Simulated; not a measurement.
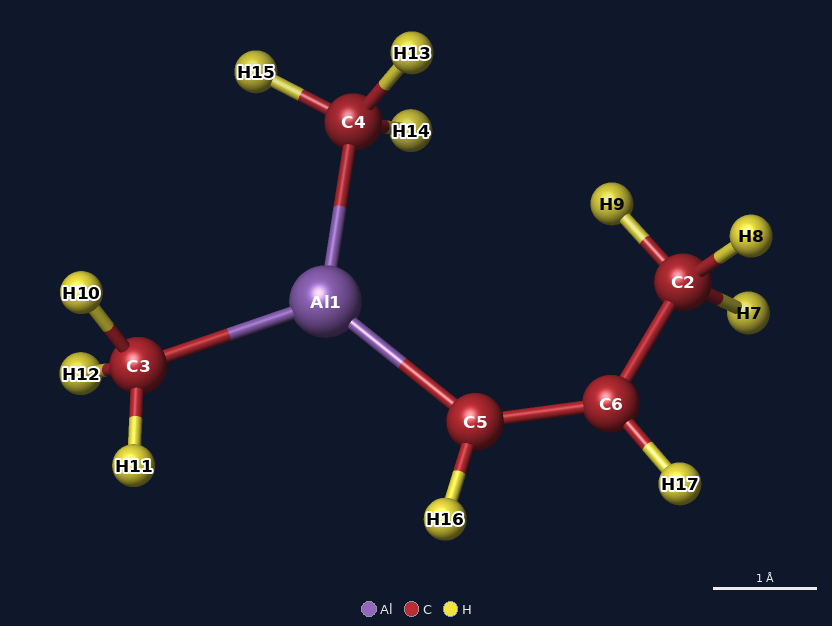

Atoms carry their numbers in the input. Computed geometry: PBE0-D4/def2-TZVP optimisation.

Estimate the angles Al1–C4–H13, Al1–C4–H15, Al1–C5–C6, Al1–C5–H16, C2–C6–C5, C2–C6–H17, C3–Al1–C4, C3–Al1–C5, C4–Al1–C5, C6–C2–H7, C6–C2–H9, C6–C5–H16.

```json
{"angle": "Al1–C4–H13", "degrees": "111.7"}
{"angle": "Al1–C4–H15", "degrees": "111.8"}
{"angle": "Al1–C5–C6", "degrees": "129.8"}
{"angle": "Al1–C5–H16", "degrees": "115.9"}
{"angle": "C2–C6–C5", "degrees": "126.9"}
{"angle": "C2–C6–H17", "degrees": "113.9"}
{"angle": "C3–Al1–C4", "degrees": "119.1"}
{"angle": "C3–Al1–C5", "degrees": "117.4"}
{"angle": "C4–Al1–C5", "degrees": "123.5"}
{"angle": "C6–C2–H7", "degrees": "110.6"}
{"angle": "C6–C2–H9", "degrees": "112.4"}
{"angle": "C6–C5–H16", "degrees": "114.3"}
```

Cost: the PBE0-D4/def2-TZVP run behind this (17 atoms in its input) needed 2.1 min of wall time on one NVIDIA H100 GPU, with 4 threads of AMD EPYC 7R13. The host and GPU were shared, so the time is rough. The program was a development build.
